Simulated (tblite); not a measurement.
## Run report: C3H10GeSi, geometry relaxation (part 1 of 2)

System: C3H10GeSi, SMILES [SiH3][GeH2][CH]1CC1.
Method: GFN2-xTB geometry optimisation, gas phase (tblite 0.8.0).

It belongs to a series of runs on one base structure; here: constitutional isomer.

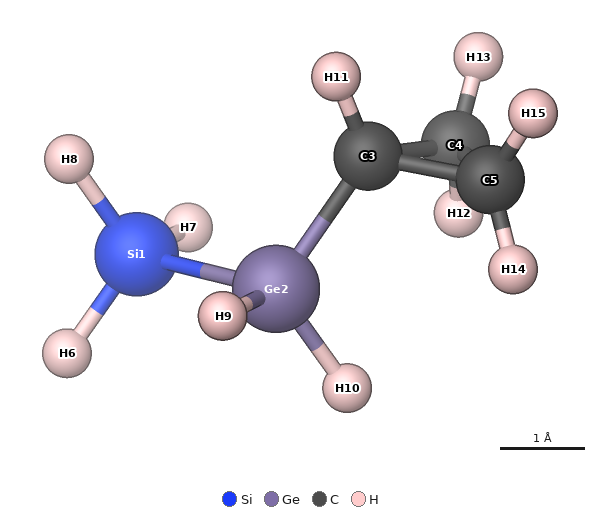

The starting structure (ball-and-stick view, seen at a tilt; atoms are numbered from 1 in the order of the input). Sticks mark near contacts. Bond lengths as drawn: C–C 1.50 to 1.53 Å, C–Ge 1.95 Å, C–H 1.11 to 1.13 Å, Ge–H 1.54 to 1.55 Å, Ge–Si 2.33 Å and H–Si 1.46 to 1.48 Å.

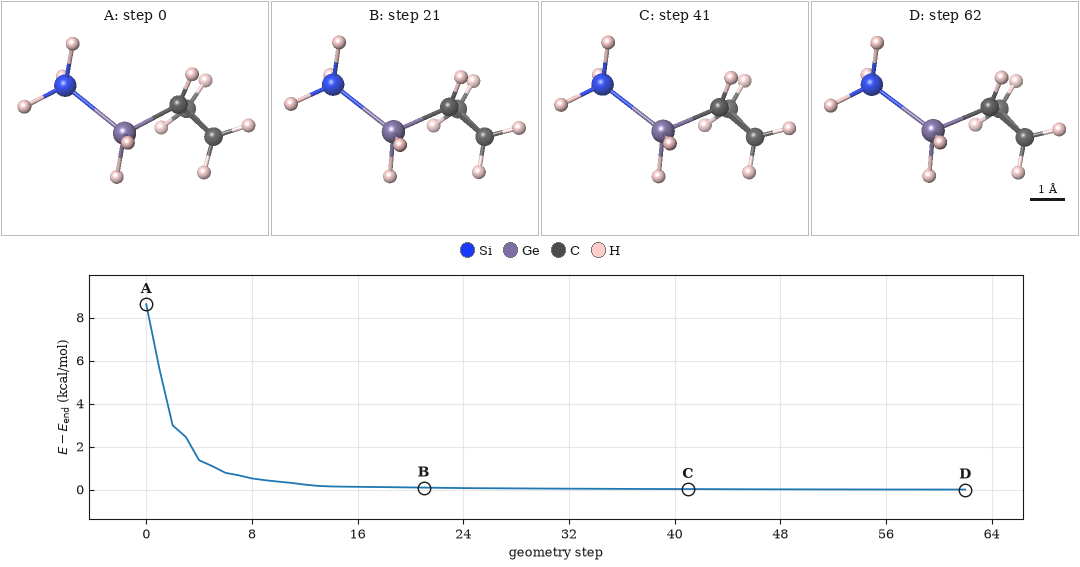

Frames of the relaxation (ball-and-stick view, seen at a tilt) above the curves, on which the letters mark them (steps are counted from 0).

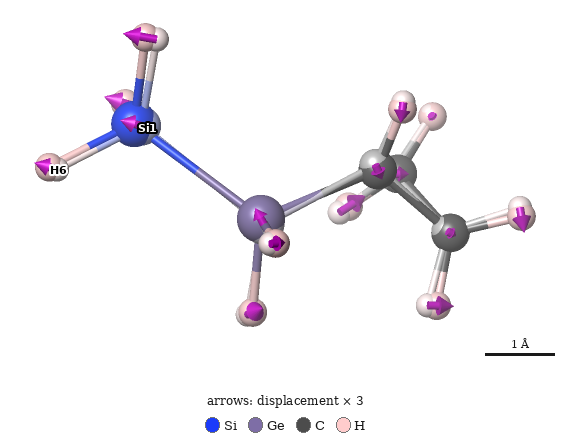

Start (faint) and end (solid) with the displacements as pink arrows, magnified 3 times (ball-and-stick view, seen at a tilt). The two geometries are laid on each other by the best rigid fit. After 62 geometry steps the energy has fallen by 8.62 kcal/mol. Largest force component: 1.1 eV/Å at the start, 0.006 eV/Å at the end. The largest moves after the best rigid fit, 0.17 Å, are those of H7, H8 and H12. By element the largest moves are H 0.17 Å, Si 0.11 Å, Ge 0.09 Å, C 0.09 Å. Among the contacts that change: C4–H13 1.127 → 1.081 Å, C4–H12 1.118 → 1.082 Å, Ge2–H10 1.548 → 1.514 Å, C3–C5 1.527 → 1.500 Å. Among the angles that change: H14–C5–H15 122.4° → 113.5°, H9–Ge2–H10 110.4° → 102.0°, H12–C4–H13 121.2° → 113.5°. (Atoms are counted from 1 in the order of the input.)

The input that produced these results follows, with the program's output.

Input:
```
{"job": {"kind": "relax", "xc": "GFN2-xTB", "basis": "xTB"}, "charge": 0, "multiplicity": 1}
Si     2.564200    -0.409800     0.097900
Ge     0.603300     0.085400    -1.057200
C     -0.713200     0.736000     0.224400
C     -1.442400    -0.349500     0.978200
C     -2.156400     0.381100    -0.125100
H      3.562200    -0.907300    -0.846700
H      2.277000    -1.430300     1.110100
H      3.058100     0.815700     0.760500
H      0.894300     1.167400    -2.111700
H      0.085100    -1.205200    -1.737900
H     -0.587500     1.690000     0.773700
H     -1.161300    -1.402800     0.730600
H     -1.780900    -0.063400     2.014600
H     -2.291100    -0.221700    -1.057100
H     -2.915700     1.122400     0.223900
```

The first line tells a small driver script what to run in tblite; the rest is the geometry in Å.

Launched with:
```bash
OMP_NUM_THREADS=1 python <driver script> task.json out
```

Log:
```
step      E/eV     max force
  0    -411.67611    1.543
  1    -411.80683    1.014
  2    -411.92049    0.639
  3    -411.94398    0.462
  4    -411.99079    0.481
  5    -412.00266    0.392
  6    -412.01627    0.200
  7    -412.02120    0.203
  8    -412.02747    0.175
  9    -412.03111    0.160
 10    -412.03394    0.156
 11    -412.03658    0.162
 12    -412.03994    0.179
 13    -412.04254    0.153
 14    -412.04369    0.070
 15    -412.04411    0.046
 16    -412.04440    0.046
 17    -412.04471    0.069
 18    -412.04502    0.069
 19    -412.04533    0.057
 20    -412.04564    0.052
 21    -412.04597    0.055
 22    -412.04632    0.081
 23    -412.04667    0.075
 24    -412.04696    0.053
 25    -412.04716    0.037
 26    -412.04730    0.028
 27    -412.04742    0.031
 28    -412.04757    0.038
 29    -412.04773    0.044
 30    -412.04790    0.031
 31    -412.04804    0.028
 32    -412.04814    0.030
 33    -412.04824    0.027
 34    -412.04834    0.028
 35    -412.04845    0.026
 36    -412.04859    0.044
 37    -412.04871    0.043
 38    -412.04879    0.025
 39    -412.04884    0.022
 40    -412.04888    0.020
 41    -412.04892    0.024
 42    -412.04899    0.029
 43    -412.04908    0.028
 44    -412.04920    0.029
 45    -412.04930    0.025
 46    -412.04937    0.015
 47    -412.04942    0.016
 48    -412.04946    0.015
 49    -412.04951    0.022
 50    -412.04956    0.024
 51    -412.04962    0.016
 52    -412.04966    0.017
 53    -412.04971    0.017
 54    -412.04975    0.019
 55    -412.04979    0.015
 56    -412.04982    0.011
 57    -412.04983    0.011
 58    -412.04984    0.010
 59    -412.04986    0.016
 60    -412.04989    0.015
 61    -412.04992    0.012
 62    -412.04993    0.008
```

Trajectory as extended XYZ (Å, eV, eV/Å), 32 of the 63 frames kept, from step=0 to step=62:
```
15
Properties=species:S:1:pos:R:3:forces:R:3 step=0 energy=-411.67611
Si    2.5642   -0.4098    0.0979    0.0210   0.1790   0.0490
Ge    0.6033    0.0854   -1.0572    0.7880   0.0520   0.0580
C    -0.7132    0.7360    0.2244   -0.9970  -0.0050  -0.0600
C    -1.4424   -0.3495    0.9782   -0.2800   0.1560   0.3590
C    -2.1564    0.3811   -0.1251    0.1620   0.1710   0.3450
H     3.5622   -0.9073   -0.8467    0.1230  -0.0250   0.1110
H     2.2770   -1.4303    1.1101    0.1320   0.0320   0.0040
H     3.0581    0.8157    0.7605    0.0060  -0.2820  -0.0790
H     0.8943    1.1674   -2.1117   -0.3350  -0.3390   0.0260
H     0.0851   -1.2052   -1.7379   -0.1260   0.6070   0.0440
H    -0.5875    1.6900    0.7737    0.1040  -0.6830  -0.5210
H    -1.1613   -1.4028    0.7306   -0.3020   0.9930   0.7560
H    -1.7809   -0.0634    2.0146    0.5470  -0.8990  -1.1290
H    -2.2911   -0.2217   -1.0571   -0.3030   0.9770   0.8830
H    -2.9157    1.1224    0.2239    0.4610  -0.9330  -0.8450
15
Properties=species:S:1:pos:R:3:forces:R:3 step=2 energy=-411.92049
Si    2.5686   -0.4046    0.1009    0.2020  -0.1410   0.0530
Ge    0.6344    0.0898   -1.0499   -0.0600   0.0860   0.1780
C    -0.7453    0.7317    0.2137    0.5280  -0.1100  -0.3420
C    -1.4527   -0.3428    0.9830    0.0830   0.1580  -0.3950
C    -2.1518    0.3840   -0.1108   -0.0700  -0.1210   0.0230
H     3.5685   -0.9084   -0.8401    0.1040  -0.0130   0.1060
H     2.2843   -1.4281    1.1099    0.1060   0.0260   0.0080
H     3.0597    0.8031    0.7578    0.1090  -0.0140   0.0610
H     0.8767    1.1501   -2.1116   -0.2180  -0.1740  -0.0730
H     0.0791   -1.1720   -1.7356   -0.0490   0.4770   0.0240
H    -0.5822    1.6609    0.7499    0.0830  -0.0400  -0.1440
H    -1.1752   -1.3589    0.7687    0.0310  -0.2380   0.2510
H    -1.7586   -0.1053    1.9747   -0.0510  -0.1830   0.5590
H    -2.3078   -0.1750   -1.0171   -0.3030   0.1090  -0.1680
H    -2.9021    1.0835    0.1846   -0.4950   0.1790  -0.1390
15
Properties=species:S:1:pos:R:3:forces:R:3 step=4 energy=-411.99079
Si    2.5849   -0.4119    0.1059    0.0710   0.0160   0.0250
Ge    0.6455    0.0970   -1.0365    0.1720  -0.0170  -0.0920
C    -0.7261    0.7241    0.1874   -0.4350  -0.0450   0.2010
C    -1.4505   -0.3330    0.9734    0.0830  -0.1470   0.2640
C    -2.1582    0.3843   -0.1075    0.0180   0.1780  -0.1300
H     3.5805   -0.9105   -0.8301    0.1840  -0.0630   0.0070
H     2.2954   -1.4265    1.1116    0.0760  -0.0750   0.0960
H     3.0694    0.7972    0.7619    0.1260   0.0130   0.0780
H     0.8529    1.1304   -2.1177   -0.1280  -0.0400  -0.0930
H     0.0724   -1.1227   -1.7333   -0.0840   0.1940  -0.0440
H    -0.5726    1.6472    0.7290    0.1330   0.1160  -0.0830
H    -1.1779   -1.3612    0.8009    0.0180  -0.1780  -0.0070
H    -1.7502   -0.1358    1.9924    0.0930   0.0460   0.0370
H    -2.3383   -0.1515   -1.0182   -0.1940  -0.1450  -0.2770
H    -2.9317    1.0810    0.1589   -0.1350   0.1460   0.0190
15
Properties=species:S:1:pos:R:3:forces:R:3 step=6 energy=-412.01627
Si    2.5980   -0.4149    0.1103    0.0860   0.0090   0.0320
Ge    0.6587    0.1007   -1.0335   -0.0140   0.0580   0.0210
C    -0.7357    0.7194    0.1852   -0.1310   0.0010   0.1000
C    -1.4475   -0.3366    0.9793   -0.1950  -0.0410   0.0120
C    -2.1645    0.3902   -0.1136   -0.1100  -0.0920   0.0310
H     3.5974   -0.9152   -0.8244    0.1440  -0.0460   0.0290
H     2.3056   -1.4299    1.1179    0.0720  -0.0450   0.0590
H     3.0818    0.7950    0.7685    0.1140  -0.0060   0.0610
H     0.8339    1.1191   -2.1267   -0.0590   0.0520  -0.1060
H     0.0637   -1.0885   -1.7356   -0.0950  -0.0170  -0.1030
H    -0.5607    1.6470    0.7139    0.0380   0.0960  -0.0240
H    -1.1784   -1.3717    0.8159   -0.0120  -0.0190  -0.0820
H    -1.7412   -0.1470    2.0045    0.0690   0.1090  -0.0850
H    -2.3635   -0.1466   -1.0312   -0.0390  -0.0420   0.0170
H    -2.9520    1.0870    0.1475    0.1310  -0.0180   0.0390
15
Properties=species:S:1:pos:R:3:forces:R:3 step=8 energy=-412.02747
Si    2.6097   -0.4161    0.1142    0.0640  -0.0260   0.0060
Ge    0.6624    0.1059   -1.0311   -0.1140   0.0350   0.0460
C    -0.7477    0.7178    0.1911    0.1090  -0.0120  -0.0880
C    -1.4578   -0.3425    0.9815   -0.0960   0.0330  -0.1430
C    -2.1743    0.3865   -0.1152   -0.0250  -0.1250   0.0790
H     3.6148   -0.9204   -0.8196    0.0730  -0.0110   0.0760
H     2.3153   -1.4343    1.1246    0.0790   0.0150  -0.0040
H     3.0955    0.7937    0.7759    0.0940  -0.0360   0.0380
H     0.8217    1.1180   -2.1379   -0.0350   0.0490  -0.0460
H     0.0536   -1.0749   -1.7437   -0.0470  -0.0230  -0.0650
H    -0.5537    1.6535    0.7059   -0.0900  -0.0280  -0.0060
H    -1.1797   -1.3779    0.8160   -0.0540   0.0790  -0.0540
H    -1.7338   -0.1430    2.0065   -0.0290   0.0660  -0.0080
H    -2.3771   -0.1487   -1.0366    0.0070   0.0080   0.1190
H    -2.9534    1.0902    0.1466    0.0640  -0.0230   0.0480
15
Properties=species:S:1:pos:R:3:forces:R:3 step=10 energy=-412.03394
Si    2.6198   -0.4176    0.1166   -0.0120   0.0050  -0.0270
Ge    0.6592    0.1104   -1.0284   -0.0130  -0.0350  -0.0470
C    -0.7519    0.7163    0.1906    0.0370  -0.0250  -0.0920
C    -1.4685   -0.3448    0.9784    0.1000   0.0530   0.0040
C    -2.1814    0.3794   -0.1124    0.0390   0.0530  -0.0040
H     3.6301   -0.9243   -0.8121    0.0410   0.0020   0.0770
H     2.3261   -1.4364    1.1286    0.0720   0.0290  -0.0220
H     3.1098    0.7905    0.7828    0.0720  -0.0570   0.0160
H     0.8122    1.1205   -2.1471   -0.0280   0.0140   0.0310
H     0.0447   -1.0684   -1.7526   -0.0040   0.0110  -0.0140
H    -0.5552    1.6556    0.7007   -0.1340  -0.0800   0.0010
H    -1.1840   -1.3769    0.8121   -0.0590   0.0330  -0.0320
H    -1.7308   -0.1364    2.0050   -0.0670   0.0180   0.0030
H    -2.3849   -0.1507   -1.0335   -0.0110  -0.0360   0.0500
H    -2.9498    1.0907    0.1494   -0.0330   0.0150   0.0560
15
Properties=species:S:1:pos:R:3:forces:R:3 step=12 energy=-412.03994
Si    2.6279   -0.4182    0.1164   -0.0580   0.0450  -0.0390
Ge    0.6559    0.1116   -1.0302    0.1230  -0.0640  -0.1130
C    -0.7526    0.7132    0.1827   -0.0880   0.0020   0.0120
C    -1.4708   -0.3423    0.9762    0.1140   0.0260   0.1120
C    -2.1854    0.3772   -0.1101    0.0280   0.1360  -0.0590
H     3.6478   -0.9278   -0.7987    0.0280   0.0010   0.0350
H     2.3423   -1.4358    1.1304    0.0390   0.0110  -0.0120
H     3.1291    0.7824    0.7903    0.0370  -0.0530  -0.0080
H     0.8012    1.1242   -2.1527   -0.0130  -0.0060   0.0710
H     0.0360   -1.0621   -1.7621    0.0170   0.0080   0.0090
H    -0.5682    1.6509    0.6962   -0.0670  -0.0140   0.0080
H    -1.1931   -1.3731    0.8058   -0.0320  -0.0470   0.0010
H    -1.7333   -0.1288    2.0029   -0.0280  -0.0120  -0.0190
H    -2.3930   -0.1554   -1.0256   -0.0480  -0.0650  -0.0280
H    -2.9482    1.0919    0.1567   -0.0530   0.0320   0.0300
15
Properties=species:S:1:pos:R:3:forces:R:3 step=14 energy=-412.04369
Si    2.6316   -0.4169    0.1143   -0.0160   0.0170  -0.0210
Ge    0.6590    0.1096   -1.0363    0.0590  -0.0200  -0.0330
C    -0.7549    0.7113    0.1763   -0.0210   0.0200   0.0250
C    -1.4677   -0.3391    0.9776   -0.0220  -0.0080   0.0120
C    -2.1876    0.3808   -0.1109   -0.0120   0.0200  -0.0160
H     3.6623   -0.9303   -0.7867    0.0100   0.0050   0.0050
H     2.3564   -1.4346    1.1309    0.0060   0.0040  -0.0140
H     3.1454    0.7737    0.7953    0.0100  -0.0210  -0.0180
H     0.7922    1.1265   -2.1532    0.0130   0.0120   0.0470
H     0.0307   -1.0565   -1.7687    0.0260  -0.0270   0.0010
H    -0.5808    1.6472    0.6931    0.0080   0.0540   0.0070
H    -1.2016   -1.3726    0.8021   -0.0150  -0.0290   0.0310
H    -1.7368   -0.1242    2.0020    0.0120  -0.0180  -0.0120
H    -2.4021   -0.1614   -1.0207   -0.0480  -0.0200  -0.0020
H    -2.9507    1.0946    0.1631   -0.0100   0.0100  -0.0120
15
Properties=species:S:1:pos:R:3:forces:R:3 step=16 energy=-412.04440
Si    2.6310   -0.4161    0.1129    0.0170  -0.0120  -0.0060
Ge    0.6621    0.1082   -1.0385   -0.0310   0.0050   0.0280
C    -0.7555    0.7121    0.1766    0.0200   0.0030  -0.0050
C    -1.4679   -0.3391    0.9778   -0.0330  -0.0010  -0.0320
C    -2.1881    0.3823   -0.1120   -0.0100  -0.0240   0.0090
H     3.6638   -0.9300   -0.7854    0.0090   0.0040   0.0000
H     2.3578   -1.4341    1.1299    0.0010   0.0050  -0.0160
H     3.1472    0.7718    0.7946    0.0110  -0.0020  -0.0110
H     0.7924    1.1274   -2.1503    0.0200   0.0260   0.0190
H     0.0321   -1.0575   -1.7690    0.0270  -0.0280  -0.0050
H    -0.5817    1.6494    0.6932    0.0060   0.0200  -0.0090
H    -1.2033   -1.3740    0.8038   -0.0160   0.0040   0.0210
H    -1.7369   -0.1251    2.0019    0.0040  -0.0060   0.0040
H    -2.4055   -0.1630   -1.0203   -0.0300   0.0040   0.0190
H    -2.9520    1.0955    0.1629    0.0040   0.0020  -0.0160
15
Properties=species:S:1:pos:R:3:forces:R:3 step=18 energy=-412.04502
Si    2.6320   -0.4160    0.1110    0.0220  -0.0130   0.0000
Ge    0.6628    0.1071   -1.0387   -0.0550   0.0110   0.0400
C    -0.7558    0.7130    0.1767   -0.0070  -0.0180  -0.0140
C    -1.4707   -0.3390    0.9766    0.0090   0.0080   0.0040
C    -2.1896    0.3824   -0.1123   -0.0040  -0.0080   0.0060
H     3.6670   -0.9298   -0.7837    0.0140  -0.0010  -0.0150
H     2.3600   -1.4333    1.1278   -0.0040  -0.0060  -0.0060
H     3.1509    0.7695    0.7934    0.0110   0.0130  -0.0060
H     0.7938    1.1306   -2.1461    0.0190   0.0210   0.0090
H     0.0353   -1.0606   -1.7701    0.0300  -0.0090   0.0000
H    -0.5827    1.6528    0.6922   -0.0030  -0.0350  -0.0290
H    -1.2066   -1.3750    0.8066   -0.0110   0.0150  -0.0020
H    -1.7365   -0.1259    2.0014   -0.0110   0.0080   0.0150
H    -2.4117   -0.1646   -1.0183   -0.0100   0.0080   0.0050
H    -2.9526    1.0967    0.1618    0.0010   0.0070  -0.0080
15
Properties=species:S:1:pos:R:3:forces:R:3 step=20 energy=-412.04564
Si    2.6349   -0.4165    0.1088    0.0030   0.0060  -0.0010
Ge    0.6605    0.1068   -1.0367    0.0120   0.0010   0.0020
C    -0.7574    0.7124    0.1754   -0.0420  -0.0240  -0.0070
C    -1.4734   -0.3383    0.9761    0.0160   0.0060   0.0470
C    -2.1921    0.3820   -0.1122   -0.0140   0.0100   0.0010
H     3.6729   -0.9299   -0.7821    0.0100  -0.0050  -0.0270
H     2.3632   -1.4331    1.1255   -0.0070  -0.0170   0.0050
H     3.1571    0.7673    0.7920    0.0050   0.0150  -0.0070
H     0.7958    1.1358   -2.1410    0.0110  -0.0010   0.0190
H     0.0403   -1.0641   -1.7720    0.0270   0.0120   0.0060
H    -0.5848    1.6538    0.6886   -0.0040  -0.0440  -0.0270
H    -1.2116   -1.3750    0.8089    0.0000   0.0060  -0.0180
H    -1.7370   -0.1255    2.0016   -0.0170   0.0200   0.0170
H    -2.4197   -0.1664   -1.0154    0.0070   0.0000  -0.0150
H    -2.9530    1.0986    0.1606   -0.0070   0.0140   0.0030
15
Properties=species:S:1:pos:R:3:forces:R:3 step=22 energy=-412.04632
Si    2.6385   -0.4169    0.1065   -0.0020   0.0090   0.0020
Ge    0.6586    0.1066   -1.0338    0.0760  -0.0110  -0.0270
C    -0.7614    0.7099    0.1734   -0.0180  -0.0160  -0.0030
C    -1.4757   -0.3371    0.9783   -0.0300  -0.0040   0.0240
C    -2.1959    0.3817   -0.1117   -0.0260  -0.0040   0.0090
H     3.6792   -0.9301   -0.7831   -0.0110   0.0010  -0.0200
H     2.3655   -1.4341    1.1230    0.0000  -0.0110   0.0000
H     3.1633    0.7666    0.7896   -0.0020   0.0060  -0.0100
H     0.7995    1.1411   -2.1337    0.0010  -0.0180   0.0230
H     0.0485   -1.0670   -1.7733    0.0180   0.0220   0.0010
H    -0.5868    1.6516    0.6828   -0.0040  -0.0070  -0.0030
H    -1.2168   -1.3744    0.8105    0.0030   0.0020  -0.0120
H    -1.7389   -0.1238    2.0039   -0.0120   0.0250   0.0110
H    -2.4276   -0.1678   -1.0134    0.0150  -0.0050  -0.0070
H    -2.9543    1.1018    0.1592   -0.0070   0.0110   0.0120
15
Properties=species:S:1:pos:R:3:forces:R:3 step=24 energy=-412.04696
Si    2.6417   -0.4170    0.1046    0.0160  -0.0070   0.0120
Ge    0.6613    0.1058   -1.0319    0.0420  -0.0100  -0.0010
C    -0.7657    0.7062    0.1714    0.0280  -0.0060   0.0000
C    -1.4798   -0.3364    0.9817   -0.0470  -0.0050  -0.0250
C    -2.2010    0.3809   -0.1106   -0.0090  -0.0150   0.0060
H     3.6830   -0.9300   -0.7866   -0.0300   0.0070  -0.0060
H     2.3666   -1.4358    1.1204    0.0110   0.0030  -0.0100
H     3.1677    0.7671    0.7860   -0.0030   0.0000  -0.0080
H     0.8038    1.1449   -2.1250   -0.0030  -0.0110   0.0020
H     0.0584   -1.0685   -1.7738    0.0090   0.0160  -0.0140
H    -0.5883    1.6488    0.6771   -0.0070   0.0160   0.0120
H    -1.2210   -1.3735    0.8117   -0.0100   0.0040   0.0090
H    -1.7417   -0.1208    2.0073   -0.0060   0.0180  -0.0040
H    -2.4334   -0.1691   -1.0124    0.0090  -0.0080   0.0130
H    -2.9562    1.1055    0.1582   -0.0020  -0.0040   0.0110
15
Properties=species:S:1:pos:R:3:forces:R:3 step=26 energy=-412.04730
Si    2.6443   -0.4174    0.1044    0.0150  -0.0060   0.0130
Ge    0.6652    0.1047   -1.0311   -0.0150   0.0000   0.0240
C    -0.7669    0.7039    0.1705    0.0150   0.0000   0.0070
C    -1.4842   -0.3362    0.9825   -0.0010   0.0020  -0.0140
C    -2.2039    0.3801   -0.1099    0.0150   0.0060  -0.0110
H     3.6834   -0.9296   -0.7887   -0.0200   0.0020  -0.0110
H     2.3681   -1.4366    1.1186    0.0130  -0.0020  -0.0010
H     3.1702    0.7672    0.7839    0.0020   0.0050   0.0000
H     0.8058    1.1462   -2.1205    0.0010  -0.0020  -0.0100
H     0.0640   -1.0683   -1.7751    0.0070   0.0090  -0.0200
H    -0.5897    1.6480    0.6748   -0.0060   0.0000   0.0070
H    -1.2240   -1.3729    0.8127   -0.0200  -0.0040   0.0180
H    -1.7436   -0.1180    2.0085   -0.0070   0.0090  -0.0130
H    -2.4359   -0.1704   -1.0111   -0.0030  -0.0100   0.0080
H    -2.9572    1.1072    0.1585    0.0020  -0.0090   0.0030
```

Time and hardware: the GFN2-xTB geometry optimisation behind this (15 atoms in its input) took 0.27 s (wall time) on one thread of Arm Neoverse V2, with a peak memory of 0.18 GiB. The host was shared with other jobs.
